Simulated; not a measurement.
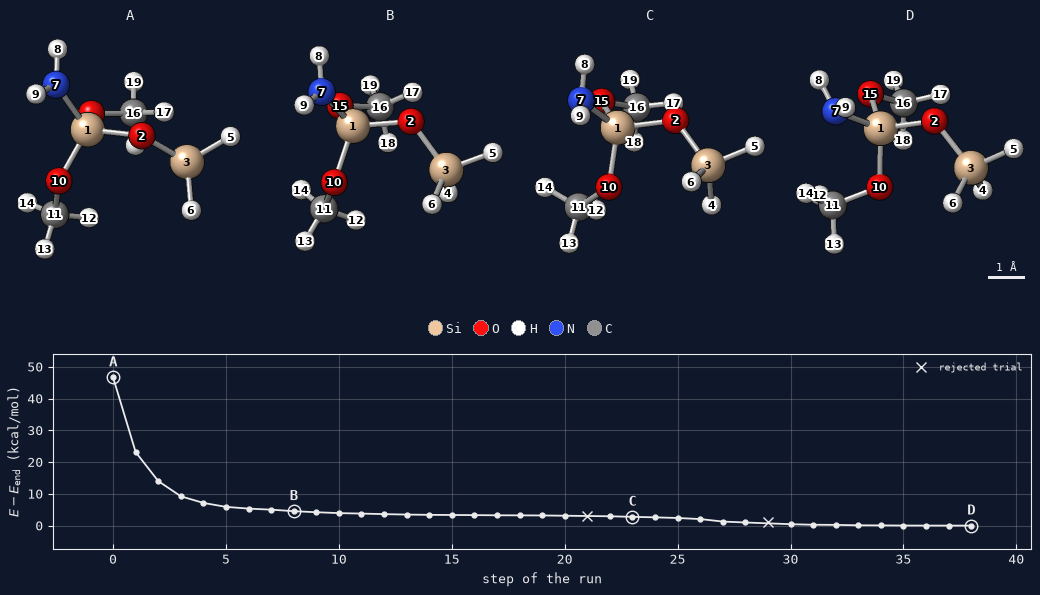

Frames of a relaxation of C2H11NO3Si2, marked on the history of the run. Style: ball-and-stick. Shown from a free direction.

The run prepares the start of a later molecular dynamics calculation, from a guessed geometry.

These are results of RKS B3LYP/STO-3G, not measurements. Set-up: no spin polarisation; force threshold 0.02 eV/Å; at most 40 steps.

### Describe the path.

The largest move after the best rigid fit is that of H12, 1.62 Å. Largest moves by element: H 1.62 Å, O 1.42 Å, N 0.78 Å, Si 0.66 Å, C 0.57 Å. Among the contacts that change: Si1–N7 1.820 → 1.746 Å, O10–C11 1.420 → 1.461 Å, Si1–O10 1.679 → 1.707 Å, O2–Si3 1.680 → 1.699 Å. Bond angles that change, for instance: H8–N7–H9 120.0° → 106.6°, Si1–O15–C16 125.0° → 112.4°, Si1–O10–C11 125.0° → 113.5°. Among other motions, groups turn about Si1–O10 by about 95°, Si1–O2 by about 80°, Si1–O15 by about 50°. Over 36 accepted moves (38 points after the start) the energy falls by 46.6 kcal/mol. The largest force component goes from 2.5 to 0.017 eV/Å. The line search rejected the trial steps at points 21, 29 of the run, counted from 0. The run took 4.4 min on 1 thread of Arm Neoverse V2, with other jobs on the host, peak memory 0.17 GiB. From step 0 to 8: H atoms move most (1.03 Å), energy −42.1 kcal/mol. From step 8 to 23: H atoms move most (0.89 Å), energy −1.79 kcal/mol. From step 23 to 38: H atoms move most (1.13 Å), energy −2.76 kcal/mol.

```
step  E − E(0), kcal/mol  largest force component, eV/Å      note
   0                0.00                         2.4528          
   1              -23.51                         1.6196          
   2              -32.62                         0.6733          
   3              -37.40                         0.4698          
   4              -39.49                         0.3412          
   5              -40.73                         0.3430          
   6              -41.28                         0.2221          
   7              -41.61                         0.4487          
   8              -42.09                         0.1909          
   9              -42.42                         0.1628          
  10              -42.69                         0.2394          
  11              -42.84                         0.3482          
  13              -43.16                         0.0588          
  14              -43.24                         0.1032          
  16              -43.33                         0.0975          
  17              -43.38                         0.0912          
  19              -43.44                         0.0799          
  20              -43.52                         0.1232          
  22              -43.69                         0.1488          
  23              -43.88                         0.1327          
  25              -44.24                         0.4351          
  26              -44.57                         0.4638          
  28              -45.65                         0.6440          
  29              -45.52                         0.3621  rejected
  31              -46.36                         0.0561          
  32              -46.40                         0.3474          
  34              -46.57                         0.0881          
  35              -46.61                         0.0410          
  37              -46.63                         0.0583          
  38              -46.63                         0.0173
```

Limits of the set-up: STO-3G is a minimal basis, so the numbers are rough.
